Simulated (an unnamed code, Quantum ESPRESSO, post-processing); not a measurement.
# Charging Li(110), 5 layers, part 3 of 5

Aim: potential against charge for Li(110), 5 layers facing a metal electrode, and the capacitance that follows.

Quantum ESPRESSO 7.5; plane-wave DFT, PBE, GBRV ultrasoft pseudopotentials; geometry by the unnamed code with PAW datasets.

So far. Step 3 (Ground state: charge -0.0258 e): Gauss's law asks for a slope of 180.95 q/A = -0.542 eV/Å in the gap; the run gives -0.526. Step 4 (SCF with pw.x: charge -0.0129 e): The electrode's potential over the Fermi level goes from 1.691 to 2.408 eV, the far face's from 3.302 to 3.282 eV.

### Step 5. Ground state

q2.in

```
&control
  prefix = 'q2'
  outdir = './out'
  pseudo_dir = './pseudo'
  calculation = 'scf'
  tprnfor = .true.
/
&system
  ibrav = 0
  nat = 5
  ntyp = 1
  ecutwfc = 40
  ecutrho = 200
  occupations = 'smearing'
  smearing = 'mv'
  degauss = 0.02
  assume_isolated = 'esm'
  esm_bc = 'bc3'
  tot_charge = 0.0
/
&electrons
  conv_thr = 1e-08
  mixing_beta = 0.4
  electron_maxstep = 120
  mixing_mode = 'local-TF'
  startingpot = 'file'
/
ATOMIC_SPECIES
  Li  6.9400  li_pbe_v1.4.uspp.F.UPF
CELL_PARAMETERS angstrom
  2.46780266630000 -1.74500000000000 0.00000000000000
  2.46780266630000 1.74500000000000 0.00000000000000
  0.00000000000000 0.00000000000000 24.87121066540000
ATOMIC_POSITIONS crystal
  Li  0.000000000000 0.000000000000 -0.093423532982
  Li  0.500000000000 0.500000000000 0.005799729518
  Li  0.000000000000 0.000000000000 0.105022992118
  Li  0.500000000000 0.500000000000 0.201368509784
  Li  0.000000000000 0.000000000000 0.294459182885
K_POINTS automatic
  8 8 1 0 0 0
```

On the command line:

```bash
$ cp -r out/q1.save out/q2.save
$ OMP_NUM_THREADS=1 mpirun -n 2 pw.x -nk 2 -in q2.in > q2.out
```

Output:

```text
[banner, memory and clock lines left out]
Program PWSCF v.7.5 starts
[...]
Message from routine setup:
[...]
number of electrons       =        15.00
     number of Kohn-Sham states=           12
     kinetic-energy cutoff     =      40.0000  Ry
     charge density cutoff     =     200.0000  Ry
[...]
number of k points=    21  Marzari-Vanderbilt smearing, width (Ry)=  0.0200
[...]
Dense  grid:    68917 G-vectors     FFT dimensions: (  25,  25, 216)
[...]
The initial density is read from file :
[...]
negative rho (up, down):  3.569E-06 0.000E+00
     Starting wfcs are   25 randomized atomic wfcs
[...]
negative rho (up, down):  3.336E-04 0.000E+00
[...]
estimated scf accuracy    <       0.84841588 Ry
[...]
negative rho (up, down):  2.069E-04 0.000E+00
[...]
estimated scf accuracy    <       0.11715839 Ry
[...]
negative rho (up, down):  1.356E-08 0.000E+00
[...]
estimated scf accuracy    <       0.02074474 Ry
[...]
estimated scf accuracy    <       0.00396654 Ry
[...]
estimated scf accuracy    <       0.00148280 Ry
[...]
estimated scf accuracy    <       0.00062391 Ry
[...]
estimated scf accuracy    <       0.00018627 Ry
[...]
estimated scf accuracy    <       0.00064773 Ry
[...]
estimated scf accuracy    <       0.00049793 Ry
[...]
estimated scf accuracy    <       0.00016676 Ry
[...]
negative rho (up, down):  7.287E-07 0.000E+00
[...]
estimated scf accuracy    <       0.00001166 Ry
[...]
negative rho (up, down):  2.591E-06 0.000E+00
[...]
estimated scf accuracy    <       0.00000197 Ry
[...]
negative rho (up, down):  7.257E-07 0.000E+00
[...]
estimated scf accuracy    <       0.00000398 Ry
[...]
negative rho (up, down):  9.262E-06 0.000E+00
[...]
estimated scf accuracy    <       0.00000116 Ry
[...]
negative rho (up, down):  6.768E-06 0.000E+00
[...]
estimated scf accuracy    <       0.00000034 Ry
[...]
negative rho (up, down):  4.850E-06 0.000E+00
[...]
estimated scf accuracy    <       0.00000040 Ry
[...]
negative rho (up, down):  7.061E-06 0.000E+00
[...]
estimated scf accuracy    <       0.00000010 Ry
[...]
negative rho (up, down):  5.990E-06 0.000E+00
[...]
estimated scf accuracy    <       0.00000022 Ry
[...]
negative rho (up, down):  4.138E-06 0.000E+00
[...]
estimated scf accuracy    <       0.00000008 Ry
[...]
negative rho (up, down):  4.840E-06 0.000E+00
[...]
the Fermi energy is    -3.1802 ev
!    total energy              =     -72.32186225 Ry
     estimated scf accuracy    <          8.3E-09 Ry
     smearing contrib. (-TS)   =      -0.00053532 Ry
     internal energy E=F+TS    =     -72.32132693 Ry
[...]
one-electron contribution =   -2792.57363159 Ry
     hartree contribution      =    1387.92362598 Ry
     xc contribution           =     -16.81881867 Ry
     ewald contribution        =    1349.14749735 Ry
     convergence has been achieved in  20 iterations
[...]
Total force =     0.004510     Total SCF correction =     0.000154
[...]
```

This step gave:

| Property | Result |
| --- | --- |
| Fermi energy | -3.180 eV |
| vacuum line at the lower end of the cell, over the Fermi level | 3.267 eV |
| slope of the potential above | 0.004734 eV/Å |
| vacuum line at the upper end of the cell, over the Fermi level | 3.182 eV |

The run needed 20 iterations to bring the estimated error under 1e-08 Ry.

The electrode's potential over the Fermi level goes from 2.408 to 3.182 eV, the far face's from 3.282 to 3.267 eV.

### Step 6. Ground state: charge 0.0129 e

q3.in, as its differences from the input of step 5:

```diff
@@ -1,3 +1,3 @@
 &control
-  prefix = 'q2'
+  prefix = 'q3'
   outdir = './out'
@@ -18,3 +18,3 @@
   esm_bc = 'bc3'
-  tot_charge = 0.0
+  tot_charge = 0.0129
 /
```

On the command line:

```bash
$ cp -r out/q2.save out/q3.save
$ OMP_NUM_THREADS=1 mpirun -n 2 pw.x -nk 2 -in q3.in > q3.out
```

Output:

```text
[banner, memory and clock lines left out]
Program PWSCF v.7.5 starts
[...]
Message from routine setup:
[...]
number of electrons       =        14.99
     number of Kohn-Sham states=           11
     kinetic-energy cutoff     =      40.0000  Ry
     charge density cutoff     =     200.0000  Ry
[...]
number of k points=    21  Marzari-Vanderbilt smearing, width (Ry)=  0.0200
[...]
Dense  grid:    68917 G-vectors     FFT dimensions: (  25,  25, 216)
[...]
The initial density is read from file :
[...]
negative rho (up, down):  4.836E-06 0.000E+00
     Starting wfcs are   25 randomized atomic wfcs
[...]
negative rho (up, down):  3.990E-04 0.000E+00
[...]
estimated scf accuracy    <       0.82120133 Ry
[...]
negative rho (up, down):  2.745E-04 0.000E+00
[...]
estimated scf accuracy    <       0.11524624 Ry
[...]
negative rho (up, down):  1.023E-07 0.000E+00
[...]
estimated scf accuracy    <       0.01685804 Ry
[...]
estimated scf accuracy    <       0.00394982 Ry
[...]
estimated scf accuracy    <       0.00107862 Ry
[...]
estimated scf accuracy    <       0.00029020 Ry
[...]
estimated scf accuracy    <       0.00015510 Ry
[...]
estimated scf accuracy    <       0.00018872 Ry
[...]
estimated scf accuracy    <       0.00052134 Ry
[...]
estimated scf accuracy    <       0.00026845 Ry
[...]
estimated scf accuracy    <       0.00010217 Ry
[...]
estimated scf accuracy    <       0.00002539 Ry
[...]
estimated scf accuracy    <       0.00000619 Ry
[...]
negative rho (up, down):  5.640E-07 0.000E+00
[...]
estimated scf accuracy    <       0.00000581 Ry
[...]
negative rho (up, down):  4.710E-06 0.000E+00
[...]
estimated scf accuracy    <       0.00000158 Ry
[...]
negative rho (up, down):  3.862E-06 0.000E+00
[...]
estimated scf accuracy    <       0.00000298 Ry
[...]
negative rho (up, down):  9.753E-06 0.000E+00
[...]
estimated scf accuracy    <       0.00000212 Ry
[...]
negative rho (up, down):  1.565E-06 0.000E+00
[...]
estimated scf accuracy    <       0.00000337 Ry
[...]
negative rho (up, down):  7.356E-06 0.000E+00
[...]
estimated scf accuracy    <       0.00000060 Ry
[...]
negative rho (up, down):  7.829E-06 0.000E+00
[...]
estimated scf accuracy    <       0.00000041 Ry
[...]
negative rho (up, down):  7.690E-06 0.000E+00
[...]
estimated scf accuracy    <       0.00000010 Ry
[...]
negative rho (up, down):  9.061E-06 0.000E+00
[...]
estimated scf accuracy    <       0.00000001 Ry
[...]
negative rho (up, down):  6.016E-06 0.000E+00
[...]
estimated scf accuracy    <       0.00000020 Ry
[...]
negative rho (up, down):  6.191E-06 0.000E+00
[...]
the Fermi energy is    -4.0027 ev
!    total energy              =     -72.31813425 Ry
     estimated scf accuracy    <          2.7E-09 Ry
     smearing contrib. (-TS)   =      -0.00049304 Ry
     internal energy E=F+TS    =     -72.31764121 Ry
[...]
one-electron contribution =   -2791.66149537 Ry
     hartree contribution      =    1387.01197747 Ry
     xc contribution           =     -16.81562065 Ry
     ewald contribution        =    1349.14749735 Ry
     convergence has been achieved in  24 iterations
[...]
Total force =     0.004539     Total SCF correction =     0.000090
[...]
```

Read from the output:

```
Fermi energy                                                   : -4.003 eV
vacuum line at the lower end of the cell, over the Fermi level : 3.250 eV
slope of the potential above                                   : 0.2725 eV/Å
vacuum line at the upper end of the cell, over the Fermi level : 4.003 eV
```

The electrode's potential over the Fermi level goes from 3.182 to 4.003 eV, the far face's from 3.267 to 3.250 eV.

### Step 7. SCF with pw.x: charge 0.0258 e

q4.in, as its differences from the input of step 6:

```diff
@@ -1,3 +1,3 @@
 &control
-  prefix = 'q3'
+  prefix = 'q4'
   outdir = './out'
@@ -18,3 +18,3 @@
   esm_bc = 'bc3'
-  tot_charge = 0.0129
+  tot_charge = 0.0258
 /
```

On the command line:

```bash
$ cp -r out/q3.save out/q4.save
$ OMP_NUM_THREADS=1 mpirun -n 2 pw.x -nk 2 -in q4.in > q4.out
```

Output:

```text
[banner, memory and clock lines left out]
Program PWSCF v.7.5 starts
[...]
Message from routine setup:
[...]
number of electrons       =        14.97
     number of Kohn-Sham states=           11
     kinetic-energy cutoff     =      40.0000  Ry
     charge density cutoff     =     200.0000  Ry
[...]
number of k points=    21  Marzari-Vanderbilt smearing, width (Ry)=  0.0200
[...]
Dense  grid:    68917 G-vectors     FFT dimensions: (  25,  25, 216)
[...]
The initial density is read from file :
[...]
negative rho (up, down):  6.185E-06 0.000E+00
     Starting wfcs are   25 randomized atomic wfcs
[...]
negative rho (up, down):  4.259E-04 0.000E+00
[...]
estimated scf accuracy    <       0.80527717 Ry
[...]
negative rho (up, down):  3.490E-04 0.000E+00
[...]
estimated scf accuracy    <       0.11466778 Ry
[...]
negative rho (up, down):  1.526E-05 0.000E+00
[...]
estimated scf accuracy    <       0.01403320 Ry
[...]
estimated scf accuracy    <       0.00378952 Ry
[...]
estimated scf accuracy    <       0.00105057 Ry
[...]
estimated scf accuracy    <       0.00016820 Ry
[...]
estimated scf accuracy    <       0.00010966 Ry
[...]
estimated scf accuracy    <       0.00017886 Ry
[...]
estimated scf accuracy    <       0.00047880 Ry
[...]
estimated scf accuracy    <       0.00020312 Ry
[...]
estimated scf accuracy    <       0.00007067 Ry
[...]
estimated scf accuracy    <       0.00001136 Ry
[...]
estimated scf accuracy    <       0.00001071 Ry
[...]
estimated scf accuracy    <       0.00000435 Ry
[...]
negative rho (up, down):  4.300E-07 0.000E+00
[...]
estimated scf accuracy    <       0.00000930 Ry
[...]
negative rho (up, down):  9.692E-06 0.000E+00
[...]
estimated scf accuracy    <       0.00000183 Ry
[...]
negative rho (up, down):  2.219E-05 0.000E+00
[...]
estimated scf accuracy    <       0.00001597 Ry
[...]
negative rho (up, down):  3.153E-05 0.000E+00
[...]
estimated scf accuracy    <       0.00000767 Ry
[...]
negative rho (up, down):  9.732E-06 0.000E+00
[...]
estimated scf accuracy    <       0.00000643 Ry
[...]
negative rho (up, down):  4.495E-06 0.000E+00
[...]
estimated scf accuracy    <       0.00000142 Ry
[...]
negative rho (up, down):  8.500E-06 0.000E+00
[...]
estimated scf accuracy    <       0.00000012 Ry
[...]
negative rho (up, down):  6.083E-06 0.000E+00
[...]
estimated scf accuracy    <       0.00000039 Ry
[...]
negative rho (up, down):  5.297E-06 0.000E+00
[...]
estimated scf accuracy    <       0.00000004 Ry
[...]
negative rho (up, down):  4.740E-06 0.000E+00
[...]
estimated scf accuracy    <       0.00000004 Ry
[...]
negative rho (up, down):  7.966E-06 0.000E+00
[...]
estimated scf accuracy    <       0.00000003 Ry
[...]
negative rho (up, down):  6.431E-06 0.000E+00
[...]
estimated scf accuracy    <       0.00000005 Ry
[...]
negative rho (up, down):  7.421E-06 0.000E+00
[...]
the Fermi energy is    -4.8666 ev
!    total energy              =     -72.31374321 Ry
     estimated scf accuracy    <          4.0E-09 Ry
     smearing contrib. (-TS)   =      -0.00043883 Ry
     internal energy E=F+TS    =     -72.31330437 Ry
[...]
one-electron contribution =   -2790.70715910 Ry
     hartree contribution      =    1386.05860813 Ry
     xc contribution           =     -16.81225076 Ry
     ewald contribution        =    1349.14749735 Ry
     convergence has been achieved in  27 iterations
[...]
Total force =     0.004616     Total SCF correction =     0.000111
[...]
```

Numbers from this step:

| Item | Value |
| --- | --- |
| Fermi energy | -4.867 eV |
| vacuum line at the lower end of the cell, over the Fermi level | 3.240 eV |
| slope of the potential above | 0.5410 eV/Å |
| vacuum line at the upper end of the cell, over the Fermi level | 4.865 eV |

The electrode's potential over the Fermi level goes from 4.003 to 4.865 eV, the far face's from 3.250 to 3.240 eV.

### Step 8. Self-consistent run: charge 0.0517 e

q5.in, as its differences from the input of step 7:

```diff
@@ -1,3 +1,3 @@
 &control
-  prefix = 'q4'
+  prefix = 'q5'
   outdir = './out'
@@ -18,3 +18,3 @@
   esm_bc = 'bc3'
-  tot_charge = 0.0258
+  tot_charge = 0.0517
 /
```

On the command line:

```bash
$ cp -r out/q4.save out/q5.save
$ OMP_NUM_THREADS=1 mpirun -n 2 pw.x -nk 2 -in q5.in > q5.out
```

Output:

```text
[banner, memory and clock lines left out]
Program PWSCF v.7.5 starts
[...]
Message from routine setup:
[...]
number of electrons       =        14.95
     number of Kohn-Sham states=           11
     kinetic-energy cutoff     =      40.0000  Ry
     charge density cutoff     =     200.0000  Ry
[...]
number of k points=    21  Marzari-Vanderbilt smearing, width (Ry)=  0.0200
[...]
Dense  grid:    68917 G-vectors     FFT dimensions: (  25,  25, 216)
[...]
The initial density is read from file :
[...]
negative rho (up, down):  7.409E-06 0.000E+00
     Starting wfcs are   25 randomized atomic wfcs
[...]
negative rho (up, down):  1.757E-03 0.000E+00
[...]
estimated scf accuracy    <       2.79737299 Ry
[...]
negative rho (up, down):  1.986E-03 0.000E+00
[...]
estimated scf accuracy    <       0.49098732 Ry
[...]
negative rho (up, down):  2.871E-04 0.000E+00
[...]
estimated scf accuracy    <       0.04579785 Ry
[...]
negative rho (up, down):  3.452E-08 0.000E+00
[...]
estimated scf accuracy    <       0.01691928 Ry
[...]
estimated scf accuracy    <       0.00780016 Ry
[...]
estimated scf accuracy    <       0.00125000 Ry
[...]
estimated scf accuracy    <       0.00104404 Ry
[...]
estimated scf accuracy    <       0.00071609 Ry
[...]
estimated scf accuracy    <       0.00106579 Ry
[...]
estimated scf accuracy    <       0.00211396 Ry
[...]
estimated scf accuracy    <       0.00056709 Ry
[...]
negative rho (up, down):  2.836E-05 0.000E+00
[...]
estimated scf accuracy    <       0.00014802 Ry
[...]
negative rho (up, down):  3.889E-05 0.000E+00
[...]
estimated scf accuracy    <       0.00004498 Ry
[...]
negative rho (up, down):  5.509E-07 0.000E+00
[...]
estimated scf accuracy    <       0.00005405 Ry
[...]
negative rho (up, down):  3.686E-06 0.000E+00
[...]
estimated scf accuracy    <       0.00002070 Ry
[...]
negative rho (up, down):  3.779E-06 0.000E+00
[...]
estimated scf accuracy    <       0.00000957 Ry
[...]
negative rho (up, down):  1.953E-06 0.000E+00
[...]
estimated scf accuracy    <       0.00000848 Ry
[...]
negative rho (up, down):  9.458E-06 0.000E+00
[...]
estimated scf accuracy    <       0.00000451 Ry
[...]
negative rho (up, down):  4.663E-05 0.000E+00
[...]
estimated scf accuracy    <       0.00000286 Ry
[...]
negative rho (up, down):  2.219E-05 0.000E+00
[...]
estimated scf accuracy    <       0.00000282 Ry
[...]
negative rho (up, down):  8.928E-06 0.000E+00
[...]
estimated scf accuracy    <       0.00001285 Ry
[...]
negative rho (up, down):  3.452E-06 0.000E+00
[...]
estimated scf accuracy    <       0.00000437 Ry
[...]
negative rho (up, down):  5.181E-06 0.000E+00
[...]
estimated scf accuracy    <       0.00000018 Ry
[...]
negative rho (up, down):  6.902E-06 0.000E+00
[...]
estimated scf accuracy    <       0.00000007 Ry
[...]
negative rho (up, down):  6.745E-06 0.000E+00
[...]
estimated scf accuracy    <       0.00000007 Ry
[...]
negative rho (up, down):  1.090E-05 0.000E+00
[...]
estimated scf accuracy    <       0.00000001 Ry
[...]
negative rho (up, down):  9.849E-06 0.000E+00
[...]
estimated scf accuracy    <       0.00000002 Ry
[...]
negative rho (up, down):  9.972E-06 0.000E+00
[...]
estimated scf accuracy    <       0.00000002 Ry
[...]
negative rho (up, down):  9.919E-06 0.000E+00
[...]
the Fermi energy is    -6.7029 ev
!    total energy              =     -72.30257448 Ry
     estimated scf accuracy    <          6.8E-10 Ry
     smearing contrib. (-TS)   =      -0.00031068 Ry
     internal energy E=F+TS    =     -72.30226380 Ry
[...]
one-electron contribution =   -2788.67808224 Ry
     hartree contribution      =    1384.03330237 Ry
     xc contribution           =     -16.80498128 Ry
     ewald contribution        =    1349.14749735 Ry
     convergence has been achieved in  29 iterations
[...]
Total force =     0.004836     Total SCF correction =     0.000033
[...]
```

Numbers from this step:

```
Fermi energy                                                   : -6.703 eV
vacuum line at the lower end of the cell, over the Fermi level : 3.219 eV
slope of the potential above                                   : 1.081 eV/Å
vacuum line at the upper end of the cell, over the Fermi level : 6.700 eV
```

The electrode's potential over the Fermi level goes from 4.865 to 6.700 eV, the far face's from 3.240 to 3.219 eV.

Gauss's law asks for a slope of 180.95 q/A = 1.086 eV/Å in the gap; the run gives 1.081.

Each curve counts from the Fermi level of its own run.

The potential energy (potential at -0.0258 e) oscillates, so the rows of the table below give means over windows of 2.47 Å about each position, cut where the curve ends. Its maxima inside the range that stand out by 2 % of the span (Å: eV): -1.1: 1.84, 1.4: 1.89, 3.8: 1.75, 6.2: 1.53, 9.7: 2.86. Its minima: -2.4: -2.73, 0.1: -2.45, 2.6: -2.34, 5.1: -2.32, 7.4: -2.65.

The runs together. Table of potential energy by z; means over each step:

```csv
z (Å),potential at -0.0258 e (eV),potential at -0.0129 e (eV),potential at 0 e (eV),potential at 0.0129 e (eV),potential at 0.0258 e (eV),potential at 0.0517 e (eV)
-11.21,3.30,3.28,3.27,3.25,3.24,3.22
-8.73,3.29,3.27,3.26,3.25,3.24,3.22
-6.26,3.26,3.25,3.24,3.23,3.22,3.20
-3.79,1.58,1.58,1.58,1.57,1.57,1.56
-1.32,-0.251,-0.249,-0.247,-0.251,-0.251,-0.255
1.15,-0.146,-0.143,-0.140,-0.142,-0.141,-0.141
3.62,-0.245,-0.242,-0.240,-0.239,-0.237,-0.232
6.09,-0.491,-0.491,-0.491,-0.491,-0.489,-0.486
8.56,1.03,1.01,1.01,1.01,1.02,1.08
11.03,2.39,2.75,3.15,3.60,4.09,5.16
```

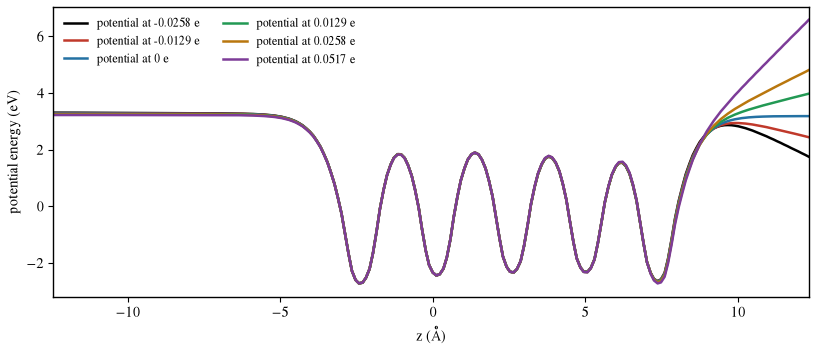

Potential energy, plotted against z.

### Step 9. Potential against charge, and the capacitance

Numbers from this step:

* mean capacitance (straight-line fit): 2.866 μF/cm²
* effective gap ε₀/C: 3.089 Å

Table of electrode's potential less the Fermi level by charge of the slab:

```csv
charge of the slab (1e13 e/cm²),electrode's potential less the Fermi level (eV)
-3.00,1.69
-1.50,2.41
0.00,3.18
1.50,4.00
3.00,4.87
6.00,6.70
```

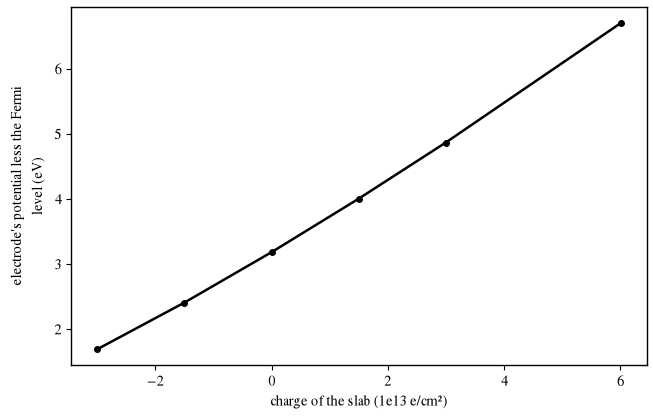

Electrode's potential less the Fermi level, plotted against charge of the slab.

Differential capacitance against charge of the slab:

```csv
charge of the slab (1e13 e/cm²),differential capacitance (μF/cm²)
-2.25,3.35
-0.75,3.10
0.75,2.92
2.25,2.78
4.50,2.63
```

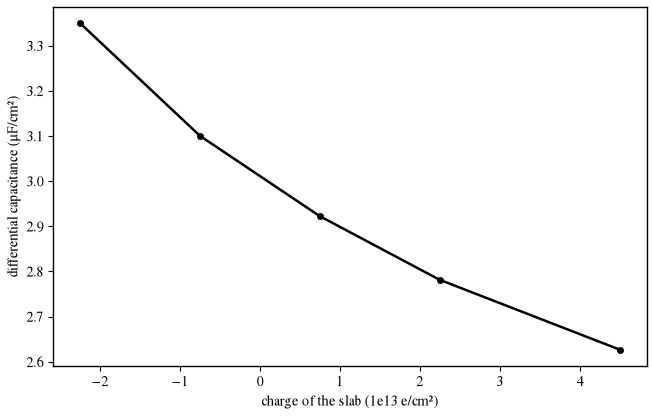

Differential capacitance, plotted against charge of the slab.

(Part 3 of 5 ends here.)

[Logs are printed without paths, hosts, clocks, repeated set-up lines and the standing remarks that a program may print on its own settings, such as how far it seeks lower states.]

[Hosts, paths, dates, database ids (printed as entryN), source tags and the programs' standing remarks are cut or masked in the printed files.]

[Maps of the electrostatic potential energy from the unnamed code leave out the sawtooth potential of an applied field or a dipole correction, so their vacuum need not be flat; planar profiles and work functions include it.]
